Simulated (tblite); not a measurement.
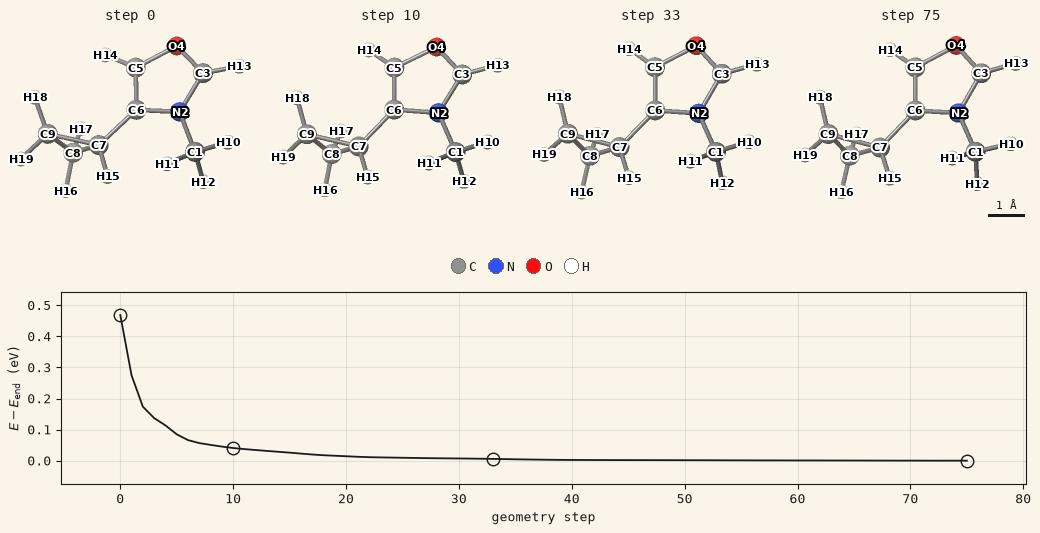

Frames of a relaxation of C7H10NO (charge +1), marked on the history of the run. The picture is a ball-and-stick view, seen at a tilt.

Computed with GFN2-xTB geometry optimisation, gas phase (tblite). 

Q: What happens along the run?

A: The energy falls by 0.469 eV in 75 geometry steps. The largest move after the best rigid fit is that of H11, 0.27 Å. Largest moves by element: H 0.27 Å, C 0.15 Å, O 0.11 Å, N 0.05 Å. Some distances before and after: C8–H16 1.123 → 1.078 Å, C8–C9 1.523 → 1.483 Å, C1–H10 1.120 → 1.087 Å, C8–H17 1.110 → 1.078 Å. Among the angles between lasting bonds that change: O4–C5–H14 127.5° → 118.5°, C6–C5–H14 123.5° → 132.5°, C8–C9–H19 111.9° → 118.9°. From step 0 to 10: H14 moves most (0.17 Å), energy −0.428 eV. From step 10 to 33: H17 moves most (0.16 Å), energy −0.035 eV. From step 33 to 75: H12 moves most (0.15 Å), energy −0.006 eV.

```tsv
step	E − E(0), eV
0	0.0000
1	-0.1941
2	-0.2948
3	-0.3315
4	-0.3550
5	-0.3837
6	-0.4023
7	-0.4120
8	-0.4178
9	-0.4231
10	-0.4278
13	-0.4372
17	-0.4487
20	-0.4543
24	-0.4585
27	-0.4603
31	-0.4619
34	-0.4634
37	-0.4651
41	-0.4663
44	-0.4666
48	-0.4669
51	-0.4671
54	-0.4674
58	-0.4677
61	-0.4678
65	-0.4681
68	-0.4683
72	-0.4685
75	-0.4685
```
